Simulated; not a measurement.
# Zn2SiN: a trial structure relaxed, part 2 of 4

Aim: relax a trial structure of Zn2SiN and see where it ends.

DFT PBE, scalar-relativistic, plane waves, PAW. Earlier steps stand in the parts before.

## Step 4: A loose first relaxation

Contents of input.yaml:

```yaml
crystal:
  lattice:
    - [3.81208195, 0.0, 0.0]
    - [0.0, 3.81208195, 0.0]
    - [0.0, 0.0, 3.94193969]
  atoms:
    - { symbol: Zn, position: [0.0, 0.5, 0.5] }
    - { symbol: Zn, position: [0.5, 0.0, 0.5] }
    - { symbol: Si, position: [0.0, 0.0, 0.5] }
    - { symbol: "N", position: [0.0, 0.0, 0.0] }
basis:
  ecutwfc: 420
kpoints:
  mp_grid: { grid: [4, 4, 4] }
hamiltonian:
  xc: pbe
scf:
  occupations: { method: gaussian, width: 0.1 }
  lower_state_search: "off"
output:
  forces: true
  stress: true
  eigenvalues: true
relax:
  adjacent_minimum: "off"
  f_tol: 0.04
  max_steps: 70
  cell: { stress_tol: 0.4 }
```

Run with:

```sh
$ dft run input.yaml --threads 1 --pin off --max-ram 2560MiB --backend cpu --events-out ev --progress --plain --runs-dir out
```

The program printed:

```text
Warning: RAYON_NUM_THREADS=1 ignored (pool sized by the plan → 1); use --threads N
Engine: dft, x86_64-unknown-linux-gnu
Pseudopotentials: kind: paw
Pseudopotential: Zn, paw, valence charge 12, recommended cutoff 420 eV (normal), Zn.paw
Pseudopotential: Si, paw, valence charge 4, recommended cutoff 420 eV (normal), Si.paw
Pseudopotential: N, paw, valence charge 5, recommended cutoff 420 eV (normal), N.paw
Functional definition: PBE
  parameter kappa = 0.804
  parameter beta = 0.06672455060314922
  exchange = pbe_x(kappa = kappa, mu = beta*pi^2/3)
  correlation = pbe_c(beta = beta)
Crystal: 4 atoms, lattice volume = 57.284 Å³
Basis set: ecut = 420 eV, 1117 PW (Γ), exchange–correlation on 54×54×54 points (8 copies of the dense FFT grid, shifted against one another)
Bands: 21, of which v1, the nominal top of the filled ones, is band 17 counted from 1 (16 counted from 0)
Symmetry: 16 space group operations
Space group: P4/mmm (ITA 123), of the structure as read, at distance tolerance 3.9e-5 Å
k-points: 18 of 64
Non-local potential: Zn, projectors of the file, l = 0: 2, l = 1: 2, l = 2: 3, l = 3: 1
Non-local potential: Si, projectors of the file, l = 0: 2, l = 1: 2, l = 2: 2
Non-local potential: N, projectors of the file, l = 0: 2, l = 1: 2, l = 2: 1
PAW form: soft (Blöchl's): semilocal exchange-correlation on the pseudo side does not see the compensation charge
PAW one-centre angular grid: Zn, 590 points (default); XC on 64 Gauss nodes
PAW one-centre angular grid: Si, 110 points (default); XC on 64 Gauss nodes
PAW one-centre angular grid: N, 110 points (default); XC on 64 Gauss nodes
Initial density: superposition of atomic densities (neutral atoms: chi_scale 0, normalization atom), corrected by the library's trained network
Initial wavefunctions: pseudopotential atomic-orbital guess
Functional: x = pbe(κ = 0.804, μ = 0.2195149727645171), c = pbe(β = 0.06672455060314922)
SCF iter   1: F=—  HF=-7649.063851 eV  |F-HF|=—  |Δ(HF+E_count)|=         —  Δρ=1.26e-2  dr2=1.68e-1  ethr=1.77e-3  ⟨swp⟩=6.2  Hψ=2074  notcnv=0
preconditioner: auto → LDOS  [insulator: Δε(μ)=0.167 eV  Ē_g=11.416 eV  σ=0.100 eV  W_gap=0.58  n_scr=18 (ndim 8)  ℏωp=28.2 eV  f_vac=0.073  D(μ)=1.82/eV (n_scr^D=18)  ε∞_Penn≈7.1  β→1.0]
SCF iter   2: F=—  HF=-7649.035901 eV  |F-HF|=—  |Δ(HF+E_count)|=   2.79e-2  Δρ=4.67e-3  dr2=1.94e-2  ethr=5.09e-4  ⟨swp⟩=2.0  Hψ=577  notcnv=0  defer=2
SCF iter   3: F=—  HF=-7649.032313 eV  |F-HF|=—  |Δ(HF+E_count)|=   3.59e-3  Δρ=1.62e-3  dr2=1.93e-3  ethr=5.88e-5  ⟨swp⟩=2.3  Hψ=526  notcnv=0  defer=2
SCF iter   4: F=—  HF=-7649.032128 eV  |F-HF|=—  |Δ(HF+E_count)|=   1.85e-4  Δρ=6.13e-4  dr2=1.72e-4  ethr=5.86e-6  ⟨swp⟩=2.7  Hψ=670  notcnv=0  defer=2
SCF iter   5: F=—  HF=-7649.032103 eV  |F-HF|=—  |Δ(HF+E_count)|=   2.55e-5  Δρ=4.43e-4  dr2=6.22e-5  ethr=5.22e-7  ⟨swp⟩=2.0  Hψ=650  notcnv=0  defer=2
SCF iter   6: F=—  HF=-7649.032172 eV  |F-HF|=—  |Δ(HF+E_count)|=   6.89e-5  Δρ=1.11e-4  dr2=4.07e-6  ethr=1.89e-7  ⟨swp⟩=2.0  Hψ=579  notcnv=0  defer=2
SCF iter   7: F=—  HF=-7649.032170 eV  |F-HF|=—  |Δ(HF+E_count)|=   1.47e-6  Δρ=2.46e-5  dr2=1.83e-7  ethr=1.23e-8  ⟨swp⟩=2.1  Hψ=605  notcnv=0  defer=2
SCF iter   8: F=-7649.032170 eV  HF=-7649.032170 eV  |F-HF|=2.56e-9  |Δ(HF+E_count)|=   6.68e-8  Δρ=2.72e-6  dr2=1.96e-9  ethr=3.03e-10  ⟨swp⟩=7.2  Hψ=1844  notcnv=0
SCF 1 converged in 8 iterations: F = -7649.032170 eV  dr2 = 1.96e-9
relax step   1: F+E_penalty+E_count = -7649.03217005 eV  Δ(F+E_penalty+E_count) = +0.000e0 eV  max|allowed force component| = 2.243e-29 eV/Å  Δτ_max = 0.0000 Å  P = +53.809 GPa  Ω = 57.284 Å³  (8 SCF iters, dr2 threshold 1.00e-7 eV, accepted)
Crystal: 4 atoms, lattice volume = 62.375 Å³
Basis set: ecut = 420 eV, 1229 PW (Γ), exchange–correlation on 54×54×54 points (8 copies of the dense FFT grid, shifted against one another)
Initial density: handed on by an earlier stage of this run
Initial wavefunctions: those handed on with the density
iter 1 solved again at ethr=4.34e-4 eV; its pass at ethr=3.10e-3 eV (dr2=1.43e-1 eV) is discarded
SCF iter   1: F=—  HF=-7651.598807 eV  |F-HF|=—  |Δ(HF+E_count)|=         —  Δρ=1.47e-2  dr2=1.43e-1  ethr=4.34e-4  ⟨swp⟩=1.0  Hψ=2621  notcnv=0
preconditioner: auto → LDOS  [insulator: Δε(μ)=0.196 eV  Ē_g=10.994 eV  σ=0.100 eV  W_gap=0.73  n_scr=18 (ndim 8)  ℏωp=27.0 eV  f_vac=0.095  D(μ)=2.17/eV (n_scr^D=18)  ε∞_Penn≈7.0  β→1.0]
SCF iter   2: F=—  HF=-7651.585353 eV  |F-HF|=—  |Δ(HF+E_count)|=   1.35e-2  Δρ=1.61e-2  dr2=1.04e-1  ethr=4.34e-4  ⟨swp⟩=2.8  Hψ=788  notcnv=0
SCF iter   3: F=—  HF=-7651.555752 eV  |F-HF|=—  |Δ(HF+E_count)|=   2.96e-2  Δρ=6.03e-3  dr2=1.95e-2  ethr=3.15e-4  ⟨swp⟩=2.0  Hψ=851  notcnv=0  defer=4
SCF iter   4: F=—  HF=-7651.550081 eV  |F-HF|=—  |Δ(HF+E_count)|=   5.67e-3  Δρ=2.27e-3  dr2=5.02e-3  ethr=5.91e-5  ⟨swp⟩=2.0  Hψ=620  notcnv=0  defer=4
SCF iter   5: F=—  HF=-7651.549294 eV  |F-HF|=—  |Δ(HF+E_count)|=   7.87e-4  Δρ=5.90e-4  dr2=3.74e-4  ethr=1.52e-5  ⟨swp⟩=2.0  Hψ=400  notcnv=0  defer=4
SCF iter   6: F=—  HF=-7651.549268 eV  |F-HF|=—  |Δ(HF+E_count)|=   2.62e-5  Δρ=7.02e-5  dr2=4.56e-6  ethr=1.13e-6  ⟨swp⟩=2.1  Hψ=562  notcnv=0  defer=4
SCF iter   7: F=-7651.549268 eV  HF=-7651.549268 eV  |F-HF|=8.51e-8  |Δ(HF+E_count)|=   1.30e-7  Δρ=1.41e-5  dr2=1.53e-7  ethr=1.21e-9  ⟨swp⟩=6.7  Hψ=2309  notcnv=0
SCF 2 converged in 7 iterations: F = -7651.549268 eV  dr2 = 1.53e-7
relax step   2: F+E_penalty+E_count = -7651.54926768 eV  Δ(F+E_penalty+E_count) = -2.517e0 eV  max|allowed force component| = 5.009e-29 eV/Å  Δτ_max = 0.0000 Å  P = +31.037 GPa  Ω = 62.375 Å³  energy of the carried Pulay correction = -7.508e-3 eV  (7 SCF iters, dr2 threshold 4.00e-7 eV, accepted)
Crystal: 4 atoms, lattice volume = 66.948 Å³
Basis set: ecut = 420 eV, 1309 PW (Γ), exchange–correlation on 54×54×54 points (8 copies of the dense FFT grid, shifted against one another)
iter 1 solved again at ethr=3.96e-4 eV; its pass at ethr=3.10e-3 eV (dr2=1.31e-1 eV) is discarded
SCF iter   1: F=—  HF=-7653.196634 eV  |F-HF|=—  |Δ(HF+E_count)|=         —  Δρ=1.26e-2  dr2=1.30e-1  ethr=3.96e-4  ⟨swp⟩=1.2  Hψ=2742  notcnv=0
preconditioner: auto → LDOS  [insulator: Δε(μ)=0.101 eV  Ē_g=10.521 eV  σ=0.100 eV  W_gap=0.52  n_scr=18 (ndim 8)  ℏωp=26.1 eV  f_vac=0.097  D(μ)=2.47/eV (n_scr^D=18)  ε∞_Penn≈7.1  β→1.0]
SCF iter   2: F=—  HF=-7653.180594 eV  |F-HF|=—  |Δ(HF+E_count)|=   1.60e-2  Δρ=1.40e-2  dr2=7.89e-2  ethr=3.95e-4  ⟨swp⟩=3.4  Hψ=882  notcnv=0
SCF iter   3: F=—  HF=-7653.157686 eV  |F-HF|=—  |Δ(HF+E_count)|=   2.29e-2  Δρ=5.40e-3  dr2=1.30e-2  ethr=2.39e-4  ⟨swp⟩=2.2  Hψ=871  notcnv=0  defer=4
SCF iter   4: F=—  HF=-7653.152183 eV  |F-HF|=—  |Δ(HF+E_count)|=   5.50e-3  Δρ=1.56e-3  dr2=1.71e-3  ethr=3.93e-5  ⟨swp⟩=2.2  Hψ=645  notcnv=0  defer=4
SCF iter   5: F=—  HF=-7653.151983 eV  |F-HF|=—  |Δ(HF+E_count)|=   2.00e-4  Δρ=3.90e-4  dr2=1.72e-4  ethr=5.19e-6  ⟨swp⟩=2.1  Hψ=647  notcnv=0  defer=4
SCF iter   6: F=—  HF=-7653.151903 eV  |F-HF|=—  |Δ(HF+E_count)|=   7.98e-5  Δρ=1.44e-4  dr2=2.43e-5  ethr=5.22e-7  ⟨swp⟩=2.1  Hψ=611  notcnv=0  defer=4
SCF iter   7: F=-7653.151899 eV  HF=-7653.151899 eV  |F-HF|=8.45e-8  |Δ(HF+E_count)|=   3.86e-6  Δρ=2.43e-5  dr2=2.93e-7  ethr=1.21e-9  ⟨swp⟩=6.7  Hψ=2382  notcnv=0
SCF 3 converged in 7 iterations: F = -7653.151899 eV  dr2 = 2.93e-7
relax step   3: F+E_penalty+E_count = -7653.15189933 eV  Δ(F+E_penalty+E_count) = -1.603e0 eV  max|allowed force component| = 1.159e-29 eV/Å  Δτ_max = 0.0000 Å  P = +17.054 GPa  Ω = 66.948 Å³  energy of the carried Pulay correction = -1.371e-2 eV  (7 SCF iters, dr2 threshold 4.00e-7 eV, accepted)
[... from here on, the SCF cycles and remarks between the steps are left out ...]
relax step   4: F+E_penalty+E_count = -7654.17700046 eV  Δ(F+E_penalty+E_count) = -1.025e0 eV  max|allowed force component| = 6.508e-29 eV/Å  Δτ_max = 0.0000 Å  P = +9.464 GPa  Ω = 70.044 Å³  energy of the carried Pulay correction = -1.760e-2 eV  (7 SCF iters, dr2 threshold 4.00e-7 eV, accepted)
relax step   5: F+E_penalty+E_count = -7654.55839337 eV  Δ(F+E_penalty+E_count) = -3.814e-1 eV  max|allowed force component| = 1.336e-29 eV/Å  Δτ_max = 0.0000 Å  P = +0.424 GPa  Ω = 75.917 Å³  energy of the carried Pulay correction = -2.461e-2 eV  (7 SCF iters, dr2 threshold 4.00e-7 eV, accepted)
relax step   6: F+E_penalty+E_count = -7654.64161768 eV  Δ(F+E_penalty+E_count) = -8.322e-2 eV  max|allowed force component| = 4.684e-30 eV/Å  Δτ_max = 0.0000 Å  P = +2.306 GPa  Ω = 74.554 Å³  energy of the carried Pulay correction = -2.294e-2 eV  (7 SCF iters, dr2 threshold 4.00e-7 eV, accepted)
relax step   7: F+E_penalty+E_count = -7654.65536677 eV  Δ(F+E_penalty+E_count) = -1.375e-2 eV  max|allowed force component| = 8.086e-29 eV/Å  Δτ_max = 0.0000 Å  P = -0.207 GPa  Ω = 76.250 Å³  energy of the carried Pulay correction = -2.492e-2 eV  (5 SCF iters, dr2 threshold 4.00e-7 eV, accepted)
relax step   8: F+E_penalty+E_count = -7654.65582456 eV  Δ(F+E_penalty+E_count) = -4.578e-4 eV  max|allowed force component| = 1.406e-29 eV/Å  Δτ_max = 0.0000 Å  P = +0.000 GPa  Ω = 76.101 Å³  energy of the carried Pulay correction = -2.475e-2 eV  (5 SCF iters, dr2 threshold 4.00e-7 eV, accepted)
relax step   9: F+E_penalty+E_count = -7655.01050857 eV  Δ(F+E_penalty+E_count) = -3.547e-1 eV  max|allowed force component| = 1.450e-29 eV/Å  Δτ_max = 0.0000 Å  P = +4.960 GPa  Ω = 76.101 Å³  stress off target by 7.14e0 GPa  SCF on the basis re-selected at this cell (its energy is not comparable with the rows above)  (8 SCF iters)
relax step  10: F+E_penalty+E_count = -7655.18006581 eV  Δ(F+E_penalty+E_count) = -1.696e-1 eV  max|allowed force component| = 4.733e-30 eV/Å  Δτ_max = 0.0000 Å  P = +1.674 GPa  Ω = 81.544 Å³  energy of the carried Pulay correction = -6.893e-3 eV  (7 SCF iters, dr2 threshold 4.00e-7 eV, accepted)
relax step  11: F+E_penalty+E_count = -7655.22249368 eV  Δ(F+E_penalty+E_count) = -4.243e-2 eV  max|allowed force component| = 5.680e-29 eV/Å  Δτ_max = 0.0000 Å  P = +0.912 GPa  Ω = 84.622 Å³  energy of the carried Pulay correction = -1.250e-2 eV  (8 SCF iters, dr2 threshold 4.00e-7 eV, accepted)
relax step  12: F+E_penalty+E_count = -7655.26026197 eV  Δ(F+E_penalty+E_count) = -3.777e-2 eV  max|allowed force component| = 1.637e-29 eV/Å  Δτ_max = 0.0000 Å  P = +0.595 GPa  Ω = 89.107 Å³  energy of the carried Pulay correction = -2.192e-2 eV  (7 SCF iters, dr2 threshold 4.00e-7 eV, accepted)
relax step  13: F+E_penalty+E_count = -7655.26073474 eV  Δ(F+E_penalty+E_count) = -4.728e-4 eV  max|allowed force component| = 4.585e-30 eV/Å  Δτ_max = 0.0000 Å  P = +0.001 GPa  Ω = 89.785 Å³  energy of the carried Pulay correction = -2.324e-2 eV  (6 SCF iters, dr2 threshold 4.00e-7 eV, accepted)
relax step  14: F+E_penalty+E_count = -7655.30208113 eV  Δ(F+E_penalty+E_count) = -4.135e-2 eV  max|allowed force component| = 4.733e-30 eV/Å  Δτ_max = 0.0000 Å  P = +0.376 GPa  Ω = 89.785 Å³  stress off target by 6.58e-1 GPa  SCF on the basis re-selected at this cell (its energy is not comparable with the rows above)  (8 SCF iters)
relax step  15: F+E_penalty+E_count = -7655.30624720 eV  Δ(F+E_penalty+E_count) = -4.166e-3 eV  max|allowed force component| = 2.173e-29 eV/Å  Δτ_max = 0.0000 Å  P = +0.138 GPa  Ω = 92.031 Å³  energy of the carried Pulay correction = -2.034e-3 eV  (6 SCF iters, dr2 threshold 4.00e-7 eV, accepted)
iter 1 solved again at ethr=7.59e-8 eV; its pass at ethr=3.10e-3 eV (dr2=2.50e-5 eV) is discarded
SCF iter   1: F=—  HF=-7655.303987 eV  |F-HF|=—  |Δ(HF+E_count)|=         —  Δρ=3.36e-4  dr2=3.06e-5  ethr=7.59e-8  ⟨swp⟩=3.2  Hψ=2940  notcnv=0
preconditioner: auto → LDOS  [metal: Δε(μ)=0.007 eV  Ē_g=9.001 eV  σ=0.100 eV  W_gap=0.04  n_scr=18 (ndim 8)  ℏωp=22.2 eV  f_vac=0.135  D(μ)=2.73/eV (n_scr^D=18)  β→1.0]
SCF iter   2: F=—  HF=-7655.308367 eV  |F-HF|=—  |Δ(HF+E_count)|=   4.38e-3  Δρ=6.16e-5  dr2=9.17e-6  ethr=7.59e-8  ⟨swp⟩=2.5  Hψ=631  notcnv=0
SCF iter   3: F=—  HF=-7655.308354 eV  |F-HF|=—  |Δ(HF+E_count)|=   1.27e-5  Δρ=3.18e-5  dr2=2.47e-6  ethr=2.78e-8  ⟨swp⟩=2.1  Hψ=533  notcnv=0
SCF iter   4: F=—  HF=-7655.308364 eV  |F-HF|=—  |Δ(HF+E_count)|=   9.96e-6  Δρ=4.12e-5  dr2=1.48e-6  ethr=7.49e-9  ⟨swp⟩=2.0  Hψ=631  notcnv=0
SCF iter   5: F=—  HF=-7655.308364 eV  |F-HF|=—  |Δ(HF+E_count)|=   3.85e-7  Δρ=6.80e-6  dr2=5.85e-8  ethr=4.47e-9  ⟨swp⟩=2.0  Hψ=629  notcnv=0
SCF iter   6: F=—  HF=-7655.308364 eV  |F-HF|=—  |Δ(HF+E_count)|=   6.87e-7  Δρ=2.67e-6  dr2=1.87e-8  ethr=1.77e-10  ⟨swp⟩=2.4  Hψ=554  notcnv=0
SCF iter   7: F=-7655.308364 eV  HF=-7655.308364 eV  |F-HF|=3.83e-10  |Δ(HF+E_count)|=   1.67e-8  Δρ=3.38e-7  dr2=1.65e-10  ethr=7.76e-12  ⟨swp⟩=3.1  Hψ=1501  notcnv=0
SCF 16 converged in 7 iterations: F = -7655.308364 eV  dr2 = 1.65e-10
relax step  16: F+E_penalty+E_count = -7655.30836426 eV  Δ(F+E_penalty+E_count) = -2.117e-3 eV  max|allowed force component| = 2.637e-29 eV/Å  Δτ_max = 0.0000 Å  P = +0.142 GPa  Ω = 92.031 Å³  stress off target by 1.95e-1 GPa  SCF on the basis re-selected at this cell (its energy is not comparable with the rows above)  (7 SCF iters)
basis re-selected at this cell: Δ(F+E_penalty+E_count) = -2.117e-3 eV, ΔP = +0.004 GPa vs the last step (what re-selecting the basis moved, of the pressure what is left beyond the Pulay correction that the steps carried, after the strain that the cell walked since its last selection, with what the two solves' SCF thresholds leave and, on support functions, any second-order correction that the steps lacked; it is no measure of the basis error at this ecutwfc). This SCF's stress stands 1.95e-1 GPa from its target on what of the cell is left free (relax.cell.stress_tol is 4.00e-1 GPa) and its largest allowed force component is 2.64e-29 eV/Å (relax.f_tol is 4.00e-2 eV/Å): within both
SCF converged after 7 iterations
Free energy (F): -7655.308364 eV
Harris-Foulkes:  -7655.308364 eV  (|F-HF|=3.83e-10)
Internal energy: -7655.294752 eV  (E = F + TS)
E sigma→0 (E₀):  -7655.301558 eV
Entropy (-TS):   -0.013613 eV (-3.403 meV/atom)
Fermi energy:    4.334477 eV
--- Per-component energies (eV) ---
  E_band       = -73.203113
  E_kinetic    = 432.007222
  E_local      = -4508.674157  (includes V_loc(G=0)·N_el)
  E_nonlocal   = 1293.938621
  E_hartree    = 1869.578202
  E_xc         = -386.861860
  E_vxc        = -222.681366  (∫ρ·V_xc dr)
  E_paw        = -4290.557902  (= ΣΔE_a)
  E_vpaw       = -806.949336  (= ΣTr[D̂ρ^β])
  E_aug_tail   = -0.000623  (compensation charges beyond the density's cutoff)
  E_ewald      = -2064.724255
  E_smearing   = -0.013613  (= −TS)
  E_closure    = 0.000000  (closes the sum)
  Σ components = -7655.308364   (vs F -7655.308364, Δ=0.00e0)
--- Forces (eV/Å), atoms counted from 1 ---
  atom   1  Zn     0.00000000     0.00000000     0.00000000
  atom   2  Zn     0.00000000    -0.00000000     0.00000000
  atom   3  Si     0.00000000     0.00000000     0.00000000
  atom   4  N     -0.00000000     0.00000000     0.00000000
  max |Σ_I F_I| component: 5.86e-29 eV/Å
--- Stress (GPa, compression-positive) ---
        0.115346       0.000000      -0.000000
        0.000000       0.115346      -0.000000
       -0.000000      -0.000000       0.194846
  P = ⅓ Tr σ = 0.1418 GPa (1.418 kbar)
--- Band table (eV; the first three rows and the last of 18) ---
  k-point 0: bands = ["-11.9074", "-2.9162", "-2.7263", "-2.7158", "-2.6738", "-2.6204", "-2.5611", "-2.5611", "-2.5232", "-2.5232", "-2.5051", "-2.3152", "-1.0695", "-0.6664", "-0.6664", "1.8725", "5.1813", "6.3641", "6.3641", "8.8826", "8.8826"]
  k-point 1: bands = ["-11.4761", "-4.7214", "-2.7138", "-2.6594", "-2.6568", "-2.6568", "-2.6272", "-2.5665", "-2.5665", "-2.5600", "-2.5020", "-2.4555", "0.0711", "0.0711", "0.3915", "2.5912", "5.0806", "5.0806", "6.4323", "8.5500", "8.8831"]
  k-point 2: bands = ["-10.8956", "-6.1863", "-2.7308", "-2.7308", "-2.7012", "-2.6422", "-2.6081", "-2.6081", "-2.5810", "-2.4989", "-2.4666", "-2.3969", "1.5657", "1.5657", "2.0253", "2.8508", "2.8508", "4.0779", "4.6526", "6.6202", "9.2896"]
  k-point 17: bands = ["-10.8927", "-5.8361", "-2.8584", "-2.8584", "-2.6642", "-2.6231", "-2.6098", "-2.6098", "-2.6090", "-2.5907", "-2.4787", "-2.4787", "1.0029", "1.0029", "1.2853", "1.2853", "4.9854", "5.6153", "6.9594", "6.9594", "9.1370"]
--- Relaxed structure (13 steps of the walk, 13 accepted, 3 SCFs on fresh bases) ---
  F+E_penalty+E_count = -7655.30836426 eV   max|allowed force component| = 2.637e-29 eV/Å   (the final SCF, on the basis selected at the relaxed cell)
  cell:  # Å, volume = 92.0311 Å³
    - [5.23051143836951, -2.856817487355185e-33, 0.0]
    - [-2.856817487355185e-33, 5.23051143836951, 0.0]
    - [0.0, 0.0, 3.3639234618053977]
  atoms:
    - { symbol: Zn, position: [6.744338649593699e-35, 0.5, 0.5000000000000001] }
    - { symbol: Zn, position: [0.5, 1.5181680793563465e-36, 0.5000000000000001] }
    - { symbol: Si, position: [-1.1075912917768739e-35, -8.616499419911138e-37, 0.5000000000000001] }
    - { symbol: N, position: [-6.890038843883471e-35, -2.588418878218336e-36, 0.0] }
```

Run time: 2.6 min. Hardware: 1 thread of Intel Xeon at 2.50GHz (Skylake/Cascade Lake), shared host; peak memory 0.39 GiB.

Relaxation path:

```
step  energy from step 1 (eV/cell)  largest force component (eV/Å)  pressure (GPa)  volume (Å³)
   1                        0.0000                          0.0000           53.81        57.28
   2                       -2.5171                          0.0000           31.04        62.38
   3                       -4.1197                          0.0000           17.05        66.95
   4                       -5.1448                          0.0000            9.46        70.04
   5                       -5.5262                          0.0000            0.42        75.92
   6                       -5.6094                          0.0000            2.31        74.55
   7                       -5.6232                          0.0000           -0.21        76.25
   8                       -5.6237                          0.0000            0.00        76.10
   9                       -5.9783                          0.0000            4.96        76.10
  10                       -6.1479                          0.0000            1.67        81.54
  11                       -6.1903                          0.0000            0.91        84.62
  12                       -6.2281                          0.0000            0.60        89.11
  13                       -6.2286                          0.0000            0.00        89.78
  14                       -6.2699                          0.0000            0.38        89.78
  15                       -6.2741                          0.0000            0.14        92.03
  16                       -6.2762                          0.0000            0.14        92.03
```

Step 1 is the start. Steps 9, 14, 16 each repeat the geometry before them on a plane-wave basis chosen anew, so the energy can jump there without any move.

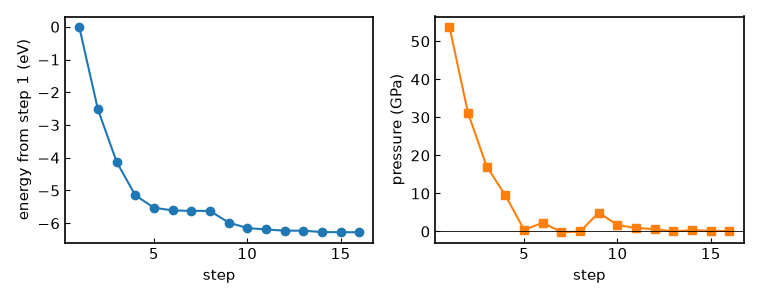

Energy and pressure along the relaxation.

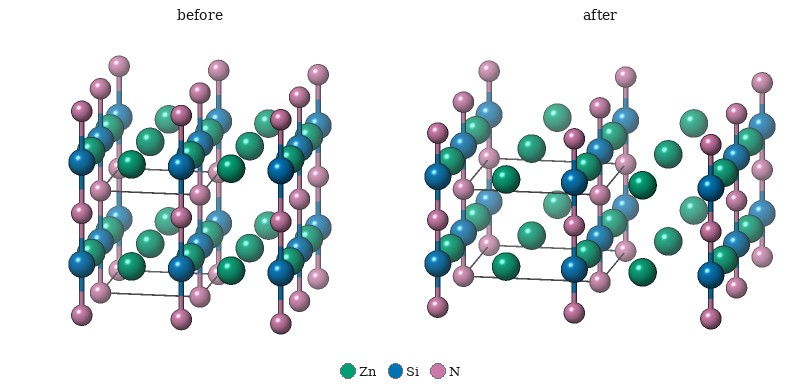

Before and after, at one scale.

|  | before | after | change |
| --- | --- | --- | --- |
| a (Å) | 3.812 | 5.231 | +37.2 % |
| b (Å) | 3.812 | 5.231 | +37.2 % |
| c (Å) | 3.942 | 3.364 | -14.7 % |
| volume (Å³/atom) | 14.32 | 23.01 | +60.7 % |
| shortest distance (Å) | 1.906 | 1.682 | -11.8 % |
| space group (0.01 Å) | P4/mmm | P4/mmm | same |

The run keeps the 16 symmetry operations of the start, so it could not have lowered the symmetry.

(Part 2 of 4 ends here.)
